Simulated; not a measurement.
# TaO₂: geometry relaxation (part 1 of 2)

- system: TaO₂ (6 atoms in the cell)
- method: DFT PBE+D3(BJ), scalar-relativistic, plane waves, PAW, no spin polarisation

The structure was made by a generator, so it may or may not be a known phase.

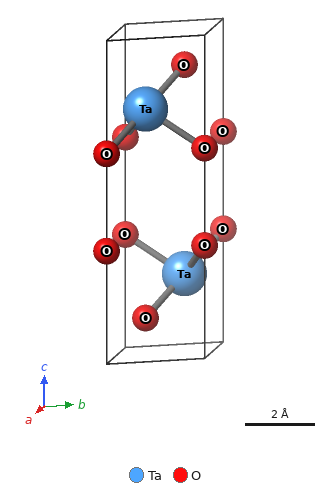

The structure as given in the input (ball-and-stick view of the cell of the calculation, seen slightly off an axis). An atom can appear more than once, as a periodic image. Near neighbours in the periodic cell (some may lie outside the picture): Ta has 6 O at 2.07 to 2.08 Å and 6 Ta at 3.05 Å; O has 3 Ta at 2.07 to 2.08 Å.

**Input**
```yaml
crystal:
  lattice:
    - [3.0460232017, 0.0, 0.0]
    - [-1.5230116009, 2.6379334732, 0.0]
    - [0.0, 0.0, 9.59652208]
  atoms:
    - { symbol: Ta, position: [0.6666666667, 0.3333333333, 0.765959419] }
    - { symbol: Ta, position: [0.3333333333, 0.6666666667, 0.234040581] }
    - { symbol: O, position: [0.3333333333, 0.6666666667, 0.8803753333] }
    - { symbol: O, position: [0.0, 0.0, 0.6505426574] }
    - { symbol: O, position: [0.6666666667, 0.3333333333, 0.1196246667] }
    - { symbol: O, position: [0.0, 0.0, 0.3494573426] }
basis:
  ecutwfc: 420
kpoints:
  mp_grid: { grid: [12, 12, 4] }
hamiltonian:
  xc: pbe
  dispersion: d3bj
scf:
  occupations: { method: gaussian, width: 0.1 }
output:
  forces: true
  stress: true
  eigenvalues: true
  write_density: true
  write_potential: true
  elf: true
  volumetric_format: npy
relax:
  adjacent_minimum: "off"
  f_tol: 0.01
  max_steps: 80
  cell: { stress_tol: 0.05 }
```

Command:
```bash
dft run input.yaml --threads 1 --pin off --max-ram 2560MiB --backend cpu --events-out ev --progress --plain --runs-dir out
```

**The program's output**
```
Engine: dft, x86_64-unknown-linux-gnu
Pseudopotentials: kind: paw
Pseudopotential: Ta, paw, valence charge 13, recommended cutoff 420 eV (normal), Ta.paw
Pseudopotential: O, paw, valence charge 6, recommended cutoff 420 eV (normal), O.paw
Functional definition: PBE
  parameter kappa = 0.804
  parameter beta = 0.06672455060314922
  exchange = pbe_x(kappa = kappa, mu = beta*pi^2/3)
  correlation = pbe_c(beta = beta)
Crystal: 6 atoms, lattice volume = 77.110 Å³
Basis set: ecut = 420 eV, 1485 PW (Γ), exchange–correlation on 48×48×144 points (8 copies of the dense FFT grid, shifted against one another)
Bands: 31, of which v1, the nominal top of the filled ones, is band 25 counted from 1 (24 counted from 0)
Symmetry: 12 space group operations
Space group: P-3m1 (ITA 164), of the structure as read, at distance tolerance 4.3e-5 Å
k-points: 69 of 576
Non-local potential: Ta, projectors of the file, l = 0: 3, l = 1: 2, l = 2: 2, l = 3: 1
Non-local potential: O, projectors of the file, l = 0: 2, l = 1: 2, l = 2: 1
PAW form: soft (Blöchl's): semilocal exchange-correlation on the pseudo side does not see the compensation charge
PAW one-centre angular grid: Ta, 590 points (default); XC on 64 Gauss nodes
PAW one-centre angular grid: O, 110 points (default); XC on 64 Gauss nodes
Initial density: superposition of atomic densities (neutral atoms: chi_scale 0, normalization atom), corrected by the library's trained network
Initial wavefunctions: pseudopotential atomic-orbital guess
Functional: x = pbe(κ = 0.804, μ = 0.2195149727645171), c = pbe(β = 0.06672455060314922)
SCF iter   1: F=—  HF=-22139.401795 eV  |F-HF|=—  |Δ(HF+E_count)|=         —  Δρ=7.30e-3  dr2=2.67e-2  ethr=1.77e-3  ⟨swp⟩=6.4  Hψ=9479  notcnv=0
preconditioner: auto → LDOS  [metal: Δε(μ)=0.003 eV  Ē_g=11.061 eV  σ=0.100 eV  W_gap=0.02  n_scr=24 (ndim 8)  ℏωp=24.7 eV  f_vac=0.113  D(μ)=4.62/eV (n_scr^D=52)  β→1.0]
SCF iter   2: F=—  HF=-22139.400394 eV  |F-HF|=—  |Δ(HF+E_count)|=   1.40e-3  Δρ=3.83e-3  dr2=6.37e-3  ethr=5.34e-5  ⟨swp⟩=2.0  Hψ=3874  notcnv=0  defer=56
SCF iter   3: F=—  HF=-22139.398425 eV  |F-HF|=—  |Δ(HF+E_count)|=   1.97e-3  Δρ=6.13e-4  dr2=3.00e-4  ethr=1.27e-5  ⟨swp⟩=2.0  Hψ=3255  notcnv=0  defer=56
SCF iter   4: F=—  HF=-22139.398471 eV  |F-HF|=—  |Δ(HF+E_count)|=   4.64e-5  Δρ=1.07e-4  dr2=1.39e-5  ethr=5.99e-7  ⟨swp⟩=2.0  Hψ=2990  notcnv=0  defer=56
SCF iter   5: F=—  HF=-22139.398410 eV  |F-HF|=—  |Δ(HF+E_count)|=   6.13e-5  Δρ=2.19e-5  dr2=3.86e-7  ethr=2.78e-8  ⟨swp⟩=2.0  Hψ=3246  notcnv=0  defer=56
SCF iter   6: F=-22139.398410 eV  HF=-22139.398410 eV  |F-HF|=3.84e-8  |Δ(HF+E_count)|=   5.78e-8  Δρ=7.08e-6  dr2=5.26e-8  ethr=2.00e-10  ⟨swp⟩=15.3  Hψ=17474  notcnv=0
SCF 1 converged in 6 iterations: F = -22139.398410 eV  dr2 = 5.26e-8
  greatest PAW one-centre occupation: 0.999 electrons in one spin orbital (limit 2), on the Ta atom at site 1 (counted from 0), in its partial waves of l = 0
relax step   1: F+E_penalty+E_count = -22139.39841000 eV  Δ(F+E_penalty+E_count) = +0.000e0 eV  max|allowed force component| = 9.992e-2 eV/Å  Δτ_max = 0.0000 Å  P = +0.381 GPa  Ω = 77.110 Å³  (6 SCF iters, dr2 threshold 1.00e-7 eV, accepted)
Crystal: 6 atoms, lattice volume = 77.680 Å³
Basis set: ecut = 420 eV, 1509 PW (Γ), exchange–correlation on 48×48×144 points (8 copies of the dense FFT grid, shifted against one another)
Initial density: handed on by an earlier stage of this run
Initial wavefunctions: those handed on with the density
iter 1 solved again at ethr=3.43e-4 eV; its pass at ethr=3.10e-3 eV (dr2=1.71e-1 eV) is discarded
SCF iter   1: F=—  HF=-22139.422094 eV  |F-HF|=—  |Δ(HF+E_count)|=         —  Δρ=1.61e-2  dr2=1.78e-1  ethr=3.43e-4  ⟨swp⟩=1.1  Hψ=12975  notcnv=0
preconditioner: auto → LDOS  [metal: Δε(μ)=0.014 eV  Ē_g=11.067 eV  σ=0.100 eV  W_gap=0.08  n_scr=24 (ndim 8)  ℏωp=24.6 eV  f_vac=0.122  D(μ)=4.31/eV (n_scr^D=50)  β→1.0]
SCF iter   2: F=—  HF=-22139.407851 eV  |F-HF|=—  |Δ(HF+E_count)|=   1.42e-2  Δρ=5.71e-3  dr2=2.04e-2  ethr=3.43e-4  ⟨swp⟩=2.4  Hψ=4134  notcnv=0
SCF iter   3: F=—  HF=-22139.401973 eV  |F-HF|=—  |Δ(HF+E_count)|=   5.88e-3  Δρ=1.54e-3  dr2=5.67e-3  ethr=4.07e-5  ⟨swp⟩=2.0  Hψ=4056  notcnv=0  defer=2
SCF iter   4: F=—  HF=-22139.400879 eV  |F-HF|=—  |Δ(HF+E_count)|=   1.09e-3  Δρ=8.11e-4  dr2=1.22e-3  ethr=1.13e-5  ⟨swp⟩=2.6  Hψ=3675  notcnv=0  defer=2
SCF iter   5: F=—  HF=-22139.400692 eV  |F-HF|=—  |Δ(HF+E_count)|=   1.86e-4  Δρ=1.88e-4  dr2=6.03e-5  ethr=2.44e-6  ⟨swp⟩=2.1  Hψ=2729  notcnv=0  defer=2
SCF iter   6: F=—  HF=-22139.400592 eV  |F-HF|=—  |Δ(HF+E_count)|=   1.00e-4  Δρ=3.37e-5  dr2=1.51e-6  ethr=1.21e-7  ⟨swp⟩=2.3  Hψ=3813  notcnv=0  defer=2
SCF iter   7: F=-22139.400593 eV  HF=-22139.400593 eV  |F-HF|=3.24e-9  |Δ(HF+E_count)|=   5.79e-7  Δρ=9.66e-6  dr2=6.39e-8  ethr=1.20e-9  ⟨swp⟩=14.7  Hψ=18774  notcnv=0
SCF 2 converged in 7 iterations: F = -22139.400593 eV  dr2 = 6.39e-8
relax step   2: F+E_penalty+E_count = -22139.40059265 eV  Δ(F+E_penalty+E_count) = -2.183e-3 eV  max|allowed force component| = 6.758e-2 eV/Å  Δτ_max = 0.0892 Å  P = +0.246 GPa  Ω = 77.680 Å³  energy of the carried Pulay correction = -2.301e-3 eV  (7 SCF iters, dr2 threshold 6.00e-7 eV, accepted)
Crystal: 6 atoms, lattice volume = 77.617 Å³
Basis set: ecut = 420 eV, 1461 PW (Γ), exchange–correlation on 48×48×144 points (8 copies of the dense FFT grid, shifted against one another)
iter 1 solved again at ethr=7.92e-5 eV; its pass at ethr=3.10e-3 eV (dr2=3.96e-2 eV) is discarded
SCF iter   1: F=—  HF=-22139.412389 eV  |F-HF|=—  |Δ(HF+E_count)|=         —  Δρ=8.30e-3  dr2=4.25e-2  ethr=7.92e-5  ⟨swp⟩=1.3  Hψ=11482  notcnv=0
preconditioner: auto → LDOS  [metal: Δε(μ)=0.001 eV  Ē_g=11.093 eV  σ=0.100 eV  W_gap=0.01  n_scr=24 (ndim 8)  ℏωp=24.6 eV  f_vac=0.116  D(μ)=4.11/eV (n_scr^D=50)  β→1.0]
SCF iter   2: F=—  HF=-22139.409187 eV  |F-HF|=—  |Δ(HF+E_count)|=   3.20e-3  Δρ=2.94e-3  dr2=5.15e-3  ethr=7.92e-5  ⟨swp⟩=2.1  Hψ=4129  notcnv=0
SCF iter   3: F=—  HF=-22139.407577 eV  |F-HF|=—  |Δ(HF+E_count)|=   1.61e-3  Δρ=7.46e-4  dr2=1.21e-3  ethr=1.03e-5  ⟨swp⟩=2.0  Hψ=3743  notcnv=0
SCF iter   4: F=—  HF=-22139.407332 eV  |F-HF|=—  |Δ(HF+E_count)|=   2.45e-4  Δρ=3.43e-4  dr2=2.31e-4  ethr=2.43e-6  ⟨swp⟩=2.5  Hψ=3592  notcnv=0
SCF iter   5: F=—  HF=-22139.407211 eV  |F-HF|=—  |Δ(HF+E_count)|=   1.20e-4  Δρ=9.28e-5  dr2=1.05e-5  ethr=4.62e-7  ⟨swp⟩=2.1  Hψ=2712  notcnv=0
SCF iter   6: F=-22139.407209 eV  HF=-22139.407209 eV  |F-HF|=2.75e-8  |Δ(HF+E_count)|=   2.25e-6  Δρ=1.55e-5  dr2=2.14e-7  ethr=5.71e-10  ⟨swp⟩=12.4  Hψ=20089  notcnv=0
SCF 3 converged in 6 iterations: F = -22139.407209 eV  dr2 = 2.14e-7
relax step   3: F+E_penalty+E_count = -22139.40720922 eV  Δ(F+E_penalty+E_count) = -6.617e-3 eV  max|allowed force component| = 1.180e-2 eV/Å  Δτ_max = 0.0467 Å  P = +0.121 GPa  Ω = 77.617 Å³  energy of the carried Pulay correction = -2.049e-3 eV  (6 SCF iters, dr2 threshold 2.85e-7 eV, accepted)
Crystal: 6 atoms, lattice volume = 77.788 Å³
Basis set: ecut = 420 eV, 1497 PW (Γ), exchange–correlation on 48×48×144 points (8 copies of the dense FFT grid, shifted against one another)
iter 1 solved again at ethr=1.27e-6 eV; its pass at ethr=3.10e-3 eV (dr2=6.34e-4 eV) is discarded
SCF iter   1: F=—  HF=-22139.406911 eV  |F-HF|=—  |Δ(HF+E_count)|=         —  Δρ=1.08e-3  dr2=6.54e-4  ethr=1.27e-6  ⟨swp⟩=2.0  Hψ=11751  notcnv=0
preconditioner: auto → LDOS  [metal: Δε(μ)=0.002 eV  Ē_g=11.089 eV  σ=0.100 eV  W_gap=0.01  n_scr=24 (ndim 8)  ℏωp=24.5 eV  f_vac=0.118  D(μ)=4.11/eV (n_scr^D=50)  β→1.0]
SCF iter   2: F=—  HF=-22139.406861 eV  |F-HF|=—  |Δ(HF+E_count)|=   5.05e-5  Δρ=3.83e-4  dr2=8.71e-5  ethr=1.27e-6  ⟨swp⟩=2.0  Hψ=3686  notcnv=0
SCF iter   3: F=—  HF=-22139.406753 eV  |F-HF|=—  |Δ(HF+E_count)|=   1.08e-4  Δρ=9.82e-5  dr2=1.86e-5  ethr=1.74e-7  ⟨swp⟩=2.0  Hψ=3730  notcnv=0
SCF iter   4: F=—  HF=-22139.406749 eV  |F-HF|=—  |Δ(HF+E_count)|=   3.86e-6  Δρ=4.01e-5  dr2=3.24e-6  ethr=3.72e-8  ⟨swp⟩=2.6  Hψ=3722  notcnv=0
SCF iter   5: F=—  HF=-22139.406748 eV  |F-HF|=—  |Δ(HF+E_count)|=   5.34e-7  Δρ=1.22e-5  dr2=1.46e-7  ethr=6.49e-9  ⟨swp⟩=2.1  Hψ=2796  notcnv=0
SCF iter   6: F=-22139.406748 eV  HF=-22139.406748 eV  |F-HF|=3.13e-10  |Δ(HF+E_count)|=   3.36e-8  Δρ=1.89e-6  dr2=2.97e-9  ethr=1.88e-10  ⟨swp⟩=11.6  Hψ=16671  notcnv=0
SCF 4 converged in 6 iterations: F = -22139.406748 eV  dr2 = 2.97e-9
relax step   4: F+E_penalty+E_count = -22139.40674809 eV  Δ(F+E_penalty+E_count) = +4.611e-4 eV  max|allowed force component| = 3.584e-3 eV/Å  Δτ_max = 0.0080 Å  P = +0.002 GPa  Ω = 77.788 Å³  energy of the carried Pulay correction = -2.737e-3 eV  (6 SCF iters, dr2 threshold 9.41e-8 eV, accepted)
Initial wavefunctions: pseudopotential atomic-orbital guess (no wavefunctions were taken with the density)
iter 1 solved again at ethr=3.82e-8 eV; its pass at ethr=3.10e-3 eV (dr2=1.91e-5 eV) is discarded
SCF iter   1: F=—  HF=-22139.409951 eV  |F-HF|=—  |Δ(HF+E_count)|=         —  Δρ=2.14e-4  dr2=2.90e-6  ethr=3.82e-8  ⟨swp⟩=4.1  Hψ=16535  notcnv=0
preconditioner: auto → LDOS  [metal: Δε(μ)=0.002 eV  Ē_g=11.087 eV  σ=0.100 eV  W_gap=0.01  n_scr=24 (ndim 8)  ℏωp=24.5 eV  f_vac=0.117  D(μ)=4.11/eV (n_scr^D=50)  β→1.0]
SCF iter   2: F=—  HF=-22139.410355 eV  |F-HF|=—  |Δ(HF+E_count)|=   4.05e-4  Δρ=3.96e-5  dr2=6.93e-7  ethr=5.81e-9  ⟨swp⟩=2.1  Hψ=3325  notcnv=0
SCF iter   3: F=—  HF=-22139.410355 eV  |F-HF|=—  |Δ(HF+E_count)|=   2.45e-7  Δρ=8.31e-6  dr2=1.91e-8  ethr=1.39e-9  ⟨swp⟩=2.0  Hψ=3285  notcnv=0
SCF iter   4: F=—  HF=-22139.410355 eV  |F-HF|=—  |Δ(HF+E_count)|=   8.33e-8  Δρ=1.41e-6  dr2=1.29e-9  ethr=3.83e-11  ⟨swp⟩=2.0  Hψ=3328  notcnv=0
SCF iter   5: F=—  HF=-22139.410355 eV  |F-HF|=—  |Δ(HF+E_count)|=  5.68e-10  Δρ=4.02e-7  dr2=1.02e-10  ethr=2.57e-12  ⟨swp⟩=2.0  Hψ=3216  notcnv=0
SCF iter   6: F=-22139.410355 eV  HF=-22139.410355 eV  |F-HF|=7.28e-12  |Δ(HF+E_count)|=  8.00e-11  Δρ=9.90e-8  dr2=8.53e-12  ethr=1.00e-12  ⟨swp⟩=8.4  Hψ=11883  notcnv=0
SCF 5 converged in 6 iterations: F = -22139.410355 eV  dr2 = 8.53e-12
relax step   5: F+E_penalty+E_count = -22139.41035510 eV  Δ(F+E_penalty+E_count) = -3.607e-3 eV  max|allowed force component| = 3.957e-3 eV/Å  Δτ_max = 0.0000 Å  P = +0.079 GPa  Ω = 77.788 Å³  stress off target by 2.51e-1 GPa  SCF on the basis re-selected at this cell (its energy is not comparable with the rows above)  (6 SCF iters)
basis re-selected at this cell: Δ(F+E_penalty+E_count) = -3.607e-3 eV, ΔP = +0.077 GPa vs the last step (what re-selecting the basis moved, of the pressure what is left beyond the Pulay correction that the steps carried, after the strain that the cell walked since its last selection, with what the two solves' SCF thresholds leave and, on support functions, any second-order correction that the steps lacked; it is no measure of the basis error at this ecutwfc). This SCF's stress stands 2.51e-1 GPa from its target on what of the cell is left free (relax.cell.stress_tol is 5.00e-2 GPa) and its largest allowed force component is 3.96e-3 eV/Å (relax.f_tol is 1.00e-2 eV/Å): not within both, so this SCF does not close the relaxation
Crystal: 6 atoms, lattice volume = 78.066 Å³
iter 1 solved again at ethr=1.67e-7 eV; its pass at ethr=3.10e-3 eV (dr2=8.34e-5 eV) is discarded
SCF iter   1: F=—  HF=-22139.409608 eV  |F-HF|=—  |Δ(HF+E_count)|=         —  Δρ=5.39e-4  dr2=9.41e-5  ethr=1.67e-7  ⟨swp⟩=3.1  Hψ=13647  notcnv=0
preconditioner: auto → LDOS  [metal: Δε(μ)=0.002 eV  Ē_g=11.092 eV  σ=0.100 eV  W_gap=0.01  n_scr=24 (ndim 8)  ℏωp=24.5 eV  f_vac=0.120  D(μ)=4.11/eV (n_scr^D=50)  β→1.0]
SCF iter   2: F=—  HF=-22139.409531 eV  |F-HF|=—  |Δ(HF+E_count)|=   7.67e-5  Δρ=1.01e-4  dr2=5.23e-6  ethr=1.67e-7  ⟨swp⟩=2.0  Hψ=3040  notcnv=0
SCF iter   3: F=—  HF=-22139.409531 eV  |F-HF|=—  |Δ(HF+E_count)|=   2.32e-7  Δρ=4.05e-5  dr2=9.78e-7  ethr=1.05e-8  ⟨swp⟩=2.0  Hψ=3722  notcnv=0
SCF iter   4: F=-22139.409531 eV  HF=-22139.409531 eV  |F-HF|=5.00e-8  |Δ(HF+E_count)|=   8.57e-8  Δρ=1.06e-5  dr2=8.82e-8  ethr=3.14e-10  ⟨swp⟩=10.0  Hψ=18055  notcnv=0
SCF 6 converged in 4 iterations: F = -22139.409531 eV  dr2 = 8.82e-8
relax step   6: F+E_penalty+E_count = -22139.40953099 eV  Δ(F+E_penalty+E_count) = +8.241e-4 eV  max|allowed force component| = 1.373e-2 eV/Å  Δτ_max = 0.0049 Å  P = +0.129 GPa  Ω = 78.066 Å³  energy of the carried Pulay correction = -1.120e-3 eV  (4 SCF iters, dr2 threshold 1.57e-7 eV, accepted)
Crystal: 6 atoms, lattice volume = 78.132 Å³
iter 1 solved again at ethr=2.14e-8 eV; its pass at ethr=3.10e-3 eV (dr2=1.07e-5 eV) is discarded
SCF iter   1: F=—  HF=-22139.409364 eV  |F-HF|=—  |Δ(HF+E_count)|=         —  Δρ=9.27e-5  dr2=9.24e-6  ethr=2.14e-8  ⟨swp⟩=3.4  Hψ=12637  notcnv=0
preconditioner: auto → LDOS  [metal: Δε(μ)=0.002 eV  Ē_g=11.086 eV  σ=0.100 eV  W_gap=0.01  n_scr=24 (ndim 8)  ℏωp=24.5 eV  f_vac=0.119  D(μ)=4.12/eV (n_scr^D=50)  β→1.0]
SCF iter   2: F=—  HF=-22139.409278 eV  |F-HF|=—  |Δ(HF+E_count)|=   8.57e-5  Δρ=6.06e-5  dr2=1.67e-6  ethr=1.85e-8  ⟨swp⟩=2.0  Hψ=3315  notcnv=0
SCF iter   3: F=—  HF=-22139.409278 eV  |F-HF|=—  |Δ(HF+E_count)|=   1.66e-7  Δρ=1.44e-5  dr2=1.48e-7  ethr=3.33e-9  ⟨swp⟩=2.0  Hψ=3299  notcnv=0
SCF iter   4: F=-22139.409278 eV  HF=-22139.409278 eV  |F-HF|=1.18e-8  |Δ(HF+E_count)|=   4.62e-9  Δρ=3.71e-6  dr2=1.73e-8  ethr=8.29e-11  ⟨swp⟩=10.4  Hψ=15210  notcnv=0
SCF 7 converged in 4 iterations: F = -22139.409278 eV  dr2 = 1.73e-8
relax step   7: F+E_penalty+E_count = -22139.40927812 eV  Δ(F+E_penalty+E_count) = +2.529e-4 eV  max|allowed force component| = 6.245e-4 eV/Å  Δτ_max = 0.0004 Å  P = -0.003 GPa  Ω = 78.132 Å³  energy of the carried Pulay correction = -1.394e-3 eV  (4 SCF iters, dr2 threshold 4.14e-8 eV, accepted)
iter 1 solved again at ethr=3.14e-8 eV; its pass at ethr=3.10e-3 eV (dr2=1.57e-5 eV) is discarded
SCF iter   1: F=—  HF=-22139.410917 eV  |F-HF|=—  |Δ(HF+E_count)|=         —  Δρ=5.33e-5  dr2=3.35e-7  ethr=3.14e-8  ⟨swp⟩=4.2  Hψ=16698  notcnv=0
SCF iter   2: F=—  HF=-22139.410841 eV  |F-HF|=—  |Δ(HF+E_count)|=   7.62e-5  Δρ=1.64e-5  dr2=1.19e-7  ethr=6.69e-10  ⟨swp⟩=3.0  Hψ=3955  notcnv=0
SCF iter   3: F=—  HF=-22139.410841 eV  |F-HF|=—  |Δ(HF+E_count)|=   2.13e-8  Δρ=2.79e-6  dr2=2.10e-9  ethr=2.38e-10  ⟨swp⟩=2.0  Hψ=3283  notcnv=0
SCF iter   4: F=—  HF=-22139.410841 eV  |F-HF|=—  |Δ(HF+E_count)|=   4.02e-9  Δρ=5.73e-7  dr2=2.05e-10  ethr=4.21e-12  ⟨swp⟩=2.0  Hψ=3354  notcnv=0
SCF iter   5: F=-22139.410841 eV  HF=-22139.410841 eV  |F-HF|=1.82e-11  |Δ(HF+E_count)|=    0.00e0  Δρ=8.71e-8  dr2=4.62e-12  ethr=1.00e-12  ⟨swp⟩=9.1  Hψ=12499  notcnv=0
SCF 8 converged in 5 iterations: F = -22139.410841 eV  dr2 = 4.62e-12
relax step   8: F+E_penalty+E_count = -22139.41084075 eV  Δ(F+E_penalty+E_count) = -1.563e-3 eV  max|allowed force component| = 5.207e-4 eV/Å  Δτ_max = 0.0000 Å  P = +0.011 GPa  Ω = 78.132 Å³  stress off target by 5.02e-2 GPa  SCF on the basis re-selected at this cell (its energy is not comparable with the rows above)  (5 SCF iters)
basis re-selected at this cell: Δ(F+E_penalty+E_count) = -1.563e-3 eV, ΔP = +0.014 GPa vs the last step (what re-selecting the basis moved, of the pressure what is left beyond the Pulay correction that the steps carried, after the strain that the cell walked since its last selection, with what the two solves' SCF thresholds leave and, on support functions, any second-order correction that the steps lacked; it is no measure of the basis error at this ecutwfc). This SCF's stress stands 5.02e-2 GPa from its target on what of the cell is left free (relax.cell.stress_tol is 5.00e-2 GPa) and its largest allowed force component is 5.21e-4 eV/Å (relax.f_tol is 1.00e-2 eV/Å): not within both, so this SCF does not close the relaxation
Crystal: 6 atoms, lattice volume = 78.187 Å³
iter 1 solved again at ethr=1.05e-8 eV; its pass at ethr=3.10e-3 eV (dr2=5.25e-6 eV) is discarded
SCF iter   1: F=—  HF=-22139.410721 eV  |F-HF|=—  |Δ(HF+E_count)|=         —  Δρ=1.15e-4  dr2=5.56e-6  ethr=1.05e-8  ⟨swp⟩=3.1  Hψ=13327  notcnv=0
preconditioner: auto → LDOS  [metal: Δε(μ)=0.002 eV  Ē_g=11.086 eV  σ=0.100 eV  W_gap=0.01  n_scr=24 (ndim 8)  ℏωp=24.5 eV  f_vac=0.121  D(μ)=4.11/eV (n_scr^D=50)  β→1.0]
SCF iter   2: F=—  HF=-22139.410637 eV  |F-HF|=—  |Δ(HF+E_count)|=   8.37e-5  Δρ=3.14e-5  dr2=5.35e-7  ethr=1.05e-8  ⟨swp⟩=2.0  Hψ=3696  notcnv=0
SCF iter   3: F=—  HF=-22139.410637 eV  |F-HF|=—  |Δ(HF+E_count)|=   9.87e-8  Δρ=1.05e-5  dr2=1.17e-7  ethr=1.07e-9  ⟨swp⟩=2.0  Hψ=3731  notcnv=0
SCF iter   4: F=—  HF=-22139.410637 eV  |F-HF|=—  |Δ(HF+E_count)|=   2.46e-8  Δρ=4.86e-6  dr2=1.86e-8  ethr=2.35e-10  ⟨swp⟩=2.2  Hψ=3688  notcnv=0
SCF iter   5: F=-22139.410637 eV  HF=-22139.410637 eV  |F-HF|=1.17e-9  |Δ(HF+E_count)|=   3.96e-9  Δρ=1.19e-6  dr2=1.52e-9  ethr=1.26e-11  ⟨swp⟩=9.6  Hψ=14233  notcnv=0
SCF 9 converged in 5 iterations: F = -22139.410637 eV  dr2 = 1.52e-9
relax step   9: F+E_penalty+E_count = -22139.41063732 eV  Δ(F+E_penalty+E_count) = +2.034e-4 eV  max|allowed force component| = 4.836e-4 eV/Å  Δτ_max = 0.0011 Å  P = +0.002 GPa  Ω = 78.187 Å³  energy of the carried Pulay correction = -2.139e-4 eV  (5 SCF iters, dr2 threshold 6.30e-9 eV, accepted)
iter 1 solved again at ethr=3.11e-8 eV; its pass at ethr=3.10e-3 eV (dr2=1.56e-5 eV) is discarded
SCF iter   1: F=—  HF=-22139.410931 eV  |F-HF|=—  |Δ(HF+E_count)|=         —  Δρ=7.52e-6  dr2=1.07e-8  ethr=3.11e-8  ⟨swp⟩=4.4  Hψ=16763  notcnv=0
preconditioner: auto → LDOS  [metal: Δε(μ)=0.002 eV  Ē_g=11.085 eV  σ=0.100 eV  W_gap=0.01  n_scr=24 (ndim 8)  ℏωp=24.5 eV  f_vac=0.121  D(μ)=4.11/eV (n_scr^D=50)  β→1.0]
SCF iter   2: F=—  HF=-22139.410844 eV  |F-HF|=—  |Δ(HF+E_count)|=   8.62e-5  Δρ=3.92e-6  dr2=6.23e-9  ethr=2.14e-11  ⟨swp⟩=4.1  Hψ=5407  notcnv=0
SCF iter   3: F=—  HF=-22139.410844 eV  |F-HF|=—  |Δ(HF+E_count)|=   9.58e-9  Δρ=1.25e-6  dr2=5.04e-10  ethr=1.25e-11  ⟨swp⟩=2.0  Hψ=3213  notcnv=0
SCF iter   4: F=-22139.410844 eV  HF=-22139.410844 eV  |F-HF|=2.91e-11  |Δ(HF+E_count)|=   2.76e-9  Δρ=3.08e-7  dr2=4.45e-11  ethr=1.00e-12  ⟨swp⟩=7.8  Hψ=13442  notcnv=0
SCF 10 converged in 4 iterations: F = -22139.410844 eV  dr2 = 4.45e-11
relax step  10: F+E_penalty+E_count = -22139.41084431 eV  Δ(F+E_penalty+E_count) = -2.070e-4 eV  max|allowed force component| = 5.188e-4 eV/Å  Δτ_max = 0.0000 Å  P = +0.003 GPa  Ω = 78.187 Å³  stress off target by 6.98e-3 GPa  SCF on the basis re-selected at this cell (its energy is not comparable with the rows above)  (4 SCF iters)
```

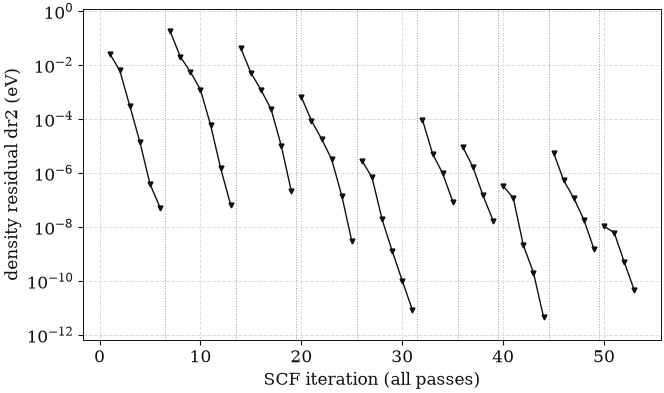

Convergence of the self-consistent field: density residual dr2 against the SCF iteration. The dotted lines part the SCF passes of the relaxation: geometry steps, rejected trials and re-solves on a re-selected basis. The 10 passes take 4 to 7 iterations each, 53 in all.

Run time: the PBE+D3(BJ) cell relaxation behind this (6 atoms in its input) took 79 s of wall time on one thread of Intel Xeon at 2.7 GHz, with a peak memory of 0.47 GiB. The host was shared with other jobs. The program was a development build.
